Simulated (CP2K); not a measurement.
**C3H7Br (1-bromopropane) at GFN2-xTB**

Aim: the energy change on altering one bond length of C3H7Br (1-bromopropane) at GFN2-xTB, from 2 runs. 

The calculation is run with CP2K 2026.2.

7 further runs of the same task are left out: 3 that didn't finish, 4 set aside as unsound or not needed.

## 1. The structure to begin with

The species is C3H7Br (11 atoms), meant as a singlet with charge 0. As SMILES, `CCCBr`. The shape is that of a PBE0-D4/def2-TZVP optimisation. This is one conformer, not always the lowest.

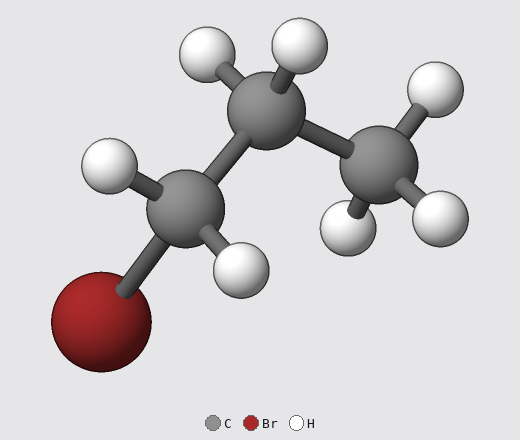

The structure, seen from a chosen angle (carbon grey, bromine red, hydrogen white).

## 2. A single-point energy at GFN2-xTB

Input file molecule.inp:

```
&FORCE_EVAL
  METHOD Quickstep
  &DFT
    CHARGE 0
    MULTIPLICITY 1
    &QS
      METHOD XTB
      EPS_DEFAULT 1.0E-10
      &XTB
        GFN_TYPE TBLITE
        &TBLITE
          METHOD GFN2
        &END TBLITE
        CHECK_ATOMIC_CHARGES F
      &END XTB
    &END QS
    &POISSON
      PERIODIC NONE
      POISSON_SOLVER ANALYTIC
    &END POISSON
    &SCF
      SCF_GUESS ATOMIC
      EPS_SCF 1.0E-07
      MAX_SCF 150
      ADDED_MOS 2
      &DIAGONALIZATION
        ALGORITHM STANDARD
      &END DIAGONALIZATION
      &MIXING
        METHOD DIRECT_P_MIXING
        ALPHA 0.4
      &END MIXING
    &END SCF
    &PRINT
      &MOMENTS
        PERIODIC F
        REFERENCE COM
        MAX_MOMENT 1
      &END MOMENTS
      &MO ON
        ENERGIES T
        OCCUPATION_NUMBERS T
        NDIGITS 6
        &EACH
          QS_SCF 0
        &END EACH
        ADD_LAST NUMERIC
      &END MO
      &HIRSHFELD OFF
      &END HIRSHFELD
    &END PRINT
  &END DFT
  &SUBSYS
    &CELL
      ABC [angstrom] 14.9 15.7 15.7
      PERIODIC NONE
    &END CELL
    &COORD
      C     -0.555400     1.176300     0.174600
      C     -0.232700    -0.258200     0.548300
      C      0.751200    -0.933400    -0.376500
      Br     0.042600    -1.165200    -2.181600
      H     -1.020500     1.228900    -0.811600
      H     -1.242800     1.621500     0.896400
      H      0.349400     1.789900     0.151000
      H     -1.148000    -0.854800     0.598800
      H      0.212600    -0.288200     1.551000
      H      1.664500    -0.352300    -0.499500
      H      1.004600    -1.937400    -0.042700
    &END COORD
    &TOPOLOGY
      &CENTER_COORDINATES
      &END CENTER_COORDINATES
    &END TOPOLOGY
  &END SUBSYS
&END FORCE_EVAL

&GLOBAL
  PROJECT_NAME molecule
  RUN_TYPE ENERGY
  PRINT_LEVEL MEDIUM
&END GLOBAL
```

Started as:

```sh
$ OMP_NUM_THREADS=1 cp2k.psmp -i molecule.inp > molecule.out 2>&1
```

Standard output:

```text
CP2K| version string:                                       CP2K version 2026.2
[...]
 GLOBAL| Method name                                                        CP2K
[...]
 GLOBAL| Run type                                                         ENERGY
[...]
                             - Atoms:                                         11
[...]
                             - Spherical basis functions:                     28
[...]
 Number of electrons:                                                         26
[...]
  *** SCF run converged in    15 steps ***
[...]
  Fermi energy:                                                -0.24514708620828
[...]
 TB_DIPOLE| Moment [Debye]          0.40619085       0.59699939       2.08896371
 TB_DIPOLE| Derivative [a.u.]       0.00000000       0.00000000       0.00000000
[...]
 ENERGY| Total FORCE_EVAL ( QS ) energy [hartree]            -14.076380593131983
[...]
```

Wall time 0.3 s (1 thread of Arm Neoverse V1, shared host).

## 3. The distorted shape at the same level

Input file molecule.inp:

```
&GLOBAL
  PROJECT molecule
  RUN_TYPE ENERGY
  PRINT_LEVEL MEDIUM
&END
&FORCE_EVAL
  METHOD Quickstep
  &DFT
    CHARGE 0
    MULTIPLICITY 1
    &QS
      METHOD XTB
      EPS_DEFAULT 1.0E-10
      &XTB
        GFN_TYPE TBLITE
        &TBLITE
          METHOD GFN2
        &END
        CHECK_ATOMIC_CHARGES F
      &END
    &END
    &POISSON
      PERIODIC NONE
      POISSON_SOLVER ANALYTIC
    &END
    &SCF
      SCF_GUESS ATOMIC
      EPS_SCF 1.0E-07
      MAX_SCF 150
      ADDED_MOS 2
      &DIAGONALIZATION
        ALGORITHM STANDARD
      &END
      &MIXING
        METHOD DIRECT_P_MIXING
        ALPHA 0.4
      &END
    &END
    &PRINT
      &MOMENTS
        PERIODIC F
        REFERENCE COM
        MAX_MOMENT 1
      &END
      &MO ON
        ENERGIES T
        OCCUPATION_NUMBERS T
        NDIGITS 6
        &EACH
          QS_SCF 0
        &END
        ADD_LAST NUMERIC
      &END
      &HIRSHFELD OFF
      &END
    &END
  &END
  &SUBSYS
    &CELL
      ABC [angstrom] 16.1 16.5 16.8
      PERIODIC NONE
    &END
    &COORD
      C     -1.736112     1.986562     1.284390
      C     -1.413412     0.552062     1.658090
      C      0.751200    -0.933400    -0.376500
      Br     0.042600    -1.165200    -2.181600
      H     -2.201212     2.039162     0.298190
      H     -2.423512     2.431762     2.006190
      H     -0.831312     2.600162     1.260790
      H     -2.328712    -0.044538     1.708590
      H     -0.968112     0.522062     2.660790
      H      1.664500    -0.352300    -0.499500
      H      1.004600    -1.937400    -0.042700
    &END
    &TOPOLOGY
      &CENTER_COORDINATES
      &END
    &END
  &END
&END
```

Started as:

```sh
$ OMP_NUM_THREADS=1 cp2k.psmp -i molecule.inp > molecule.out 2>&1
```

Standard output:

```text
CP2K| version string:                                       CP2K version 2026.2
[...]
 GLOBAL| Method name                                                        CP2K
[...]
 GLOBAL| Run type                                                         ENERGY
[...]
                             - Atoms:                                         11
[...]
                             - Spherical basis functions:                     28
[...]
 Number of electrons:                                                         26
[...]
  *** SCF run converged in    31 steps ***
[...]
  Fermi energy:                                                -0.35541057536319
[...]
 TB_DIPOLE| Moment [Debye]         -0.74362776       1.61233686       2.52486411
 TB_DIPOLE| Derivative [a.u.]       0.00000000       0.00000000       0.00000000
[...]
 ENERGY| Total FORCE_EVAL ( QS ) energy [hartree]            -13.879020014914435
[...]
```

It took 0.34 s on 1 thread of Arm Neoverse V1, shared host.

## 4. Results

At GFN2-xTB:

| quantity | value |
| --- | --- |
| first shape: total energy | -14.07638 Eh |
| first shape: dipole moment (from atomic charges alone) | 2.21 D |
| first shape: HOMO energy | -10.95 eV |
| first shape: LUMO energy | -5.77 eV |
| first shape: HOMO–LUMO gap | 5.17 eV |
| distorted shape: total energy | -13.87902 Eh |
| distorted shape: dipole moment (from atomic charges alone) | 3.09 D |
| distorted shape: HOMO energy | -9.82 eV |
| distorted shape: LUMO energy | -9.52 eV |
| distorted shape: HOMO–LUMO gap | 0.30 eV |
| energy change with the C2–C3 bond stretched from 1.510 to 3.321 Å | 5.370 eV |

In words: One bond (distorted shape) is far stretched, which a spin-restricted single reference describes badly. With the C2–C3 bond stretched from 1.510 to 3.321 Å the energy rises by 5.37 eV (518 kJ/mol). The first shape isn't relaxed at this level, so the change isn't measured from a minimum. A restricted reference can't describe the breaking bond well at this length. The dipole (first shape) comes from point charges on the atoms alone, without atomic dipoles, so it is partial. The dipole (distorted shape) comes from point charges on the atoms alone, without atomic dipoles, so it is partial.
